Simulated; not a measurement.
# Al4Ir: the cost of one run

Program: an electronic-structure code. Level of theory: DFT PBE, scalar-relativistic, plane waves, PAW. These are calculated values, not measurements.

**1. The system as given**

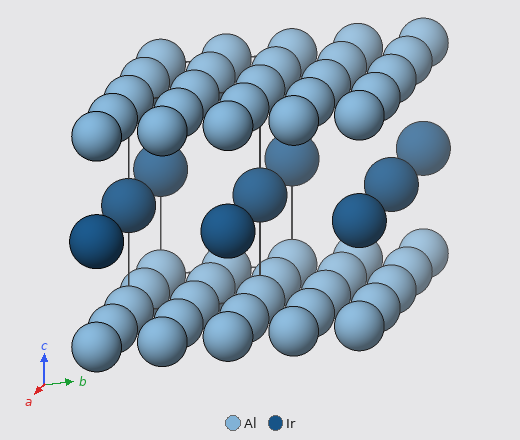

Start, viewed slightly off an axis; aluminium light blue, iridium blue. 2×2×1 cells are drawn. Atoms on the faces are drawn again on the opposite ones.

Coordinates:

```cif
data_structure
_symmetry_space_group_name_H-M 'P 1'
_symmetry_Int_Tables_number 1
_cell_length_a 3.8510
_cell_length_b 3.8510
_cell_length_c 6.1534
_cell_angle_alpha 90.000
_cell_angle_beta 90.000
_cell_angle_gamma 120.000
_cell_volume 79.03
loop_
_atom_site_label
_atom_site_type_symbol
_atom_site_fract_x
_atom_site_fract_y
_atom_site_fract_z
_atom_site_occupancy
Al1 Al 0.50000 0.00000 0.00000 1
Al2 Al 0.00000 0.50000 0.00000 1
Al3 Al 0.50000 0.50000 0.00000 1
Al4 Al 0.00000 0.00000 0.00000 1
Ir1 Ir 0.00000 0.00000 0.50000 1
```

Recipe of the guess: random cell by space group and Wyckoff sites (P6/mmm, No. 191). Its size is a rough estimate.

**2. Probe: one point on a coarse mesh**

The input, input.yaml:

```yaml
crystal:
  lattice:
    - [3.8510251, 0.0, 0.0]
    - [-1.92551255, 3.33508557, 0.0]
    - [0.0, 0.0, 6.15340558]
  atoms:
    - { symbol: Al, position: [0.5, 0.0, 0.0] }
    - { symbol: Al, position: [0.0, 0.5, 0.0] }
    - { symbol: Al, position: [0.5, 0.5, 0.0] }
    - { symbol: Al, position: [0.0, 0.0, 0.0] }
    - { symbol: Ir, position: [0.0, 0.0, 0.5] }
basis:
  ecutwfc: 420
kpoints:
  mp_grid: { grid: [6, 6, 4] }
hamiltonian:
  xc: pbe
scf:
  occupations: { method: gaussian, width: 0.1 }
  lower_state_search: "off"
output:
  forces: true
  stress: true
  eigenvalues: true
```

Run with:

```console
$ dft run input.yaml --threads 1 --pin off --max-ram 2560MiB --backend cpu --events-out ev --progress --plain --runs-dir out
```

**Question.** How long does this run take on 1 thread of Arm Neoverse V1, shared host, and how much memory does it need?

About 2.5 s, with a peak of 0.33 GiB.
